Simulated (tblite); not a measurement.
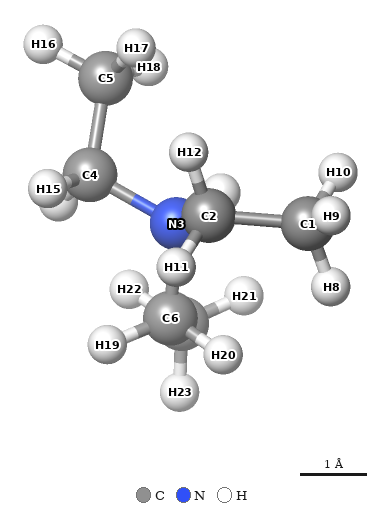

This is the input geometry for a relaxation of C$_{6}$H$_{16}$N (charge +1). The picture is a ball-and-stick view, seen from a free direction.

Theory: GFN2-xTB geometry optimisation, gas phase (tblite).

```xyz
23

C     2.4398   -0.0632   -0.4606
C     1.3990    0.2424    0.6084
N     0.0095   -0.0295    0.0973
C    -1.0384    0.8380    0.7952
C    -1.0653    2.2244    0.2131
C    -0.3594   -1.5049    0.1462
C    -1.3779   -1.8351   -0.9253
H     2.4263   -1.1068   -0.7566
H     3.4410    0.1644   -0.0886
H     2.2512    0.5503   -1.3463
H     1.5466   -0.3767    1.5123
H     1.4673    1.2897    0.9002
H    -0.0132    0.2511   -0.8874
H    -2.0124    0.3611    0.6666
H    -0.7976    0.8476    1.8734
H    -1.8416    2.8270    0.7064
H    -0.1107    2.7514    0.3370
H    -1.2938    2.1856   -0.8646
H    -0.7187   -1.7231    1.1635
H     0.5623   -2.0793   -0.0255
H    -1.0027   -1.5859   -1.9147
H    -2.3210   -1.2993   -0.7721
H    -1.5950   -2.9021   -0.8898
```

**Where does the relaxation end?**

The largest move after the best rigid fit is that of H9, 0.054 Å. By element the largest moves are H 0.054 Å, C 0.037 Å, N 0.016 Å. Among the contacts that change: N3–C4 1.529 → 1.491 Å, N3–C6 1.522 → 1.491 Å, C4–C5 1.504 → 1.519 Å, C2–N3 1.505 → 1.491 Å. After 31 geometry steps the energy has fallen by 6.32 kJ/mol.

Step by step:

| step | E − E(0), kJ/mol |
| --- | --- |
| 0 | 0.00 |
| 1 | -3.72 |
| 2 | -4.80 |
| 3 | -5.45 |
| 4 | -5.65 |
| 5 | -5.82 |
| 6 | -5.96 |
| 7 | -6.05 |
| 8 | -6.09 |
| 9 | -6.11 |
| 10 | -6.13 |
| 11 | -6.15 |
| 12 | -6.16 |
| 13 | -6.17 |
| 14 | -6.18 |
| 16 | -6.21 |
| 17 | -6.22 |
| 18 | -6.22 |
| 19 | -6.23 |
| 20 | -6.24 |
| 21 | -6.24 |
| 22 | -6.25 |
| 23 | -6.26 |
| 24 | -6.28 |
| 25 | -6.29 |
| 27 | -6.31 |
| 28 | -6.32 |
| 29 | -6.32 |
| 30 | -6.32 |
| 31 | -6.32 |

Final geometry:

```xyz
23

C     2.4334   -0.0674   -0.4525
C     1.3773    0.2365    0.5956
N     0.0000   -0.0219    0.0867
C    -1.0158    0.8212    0.7799
C    -1.0588    2.2307    0.2162
C    -0.3495   -1.4708    0.1359
C    -1.3854   -1.8379   -0.9125
H     2.4319   -1.1114   -0.7542
H     3.4149    0.1525   -0.0424
H     2.2971    0.5539   -1.3352
H     1.5265   -0.3707    1.4902
H     1.4475    1.2872    0.8794
H    -0.0089    0.2541   -0.9042
H    -1.9934    0.3548    0.6536
H    -0.7760    0.8318    1.8447
H    -1.8234    2.7990    0.7380
H    -0.1169    2.7578    0.3424
H    -1.3175    2.2208   -0.8406
H    -0.7112   -1.6972    1.1406
H     0.5586   -2.0489   -0.0401
H    -1.0160   -1.6329   -1.9152
H    -2.3258   -1.3121   -0.7698
H    -1.5933   -2.9022   -0.8485
```

The end point in the same view:

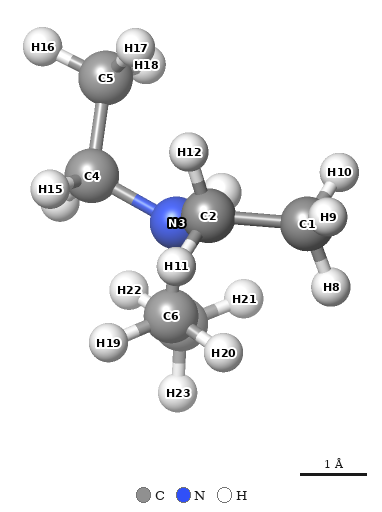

Run time: the GFN2-xTB geometry optimisation behind this (23 atoms in its input) took 0.49 s of wall time on one thread of Intel Xeon Platinum 8259CL, with a peak memory of 0.18 GiB. The host was shared with other jobs.
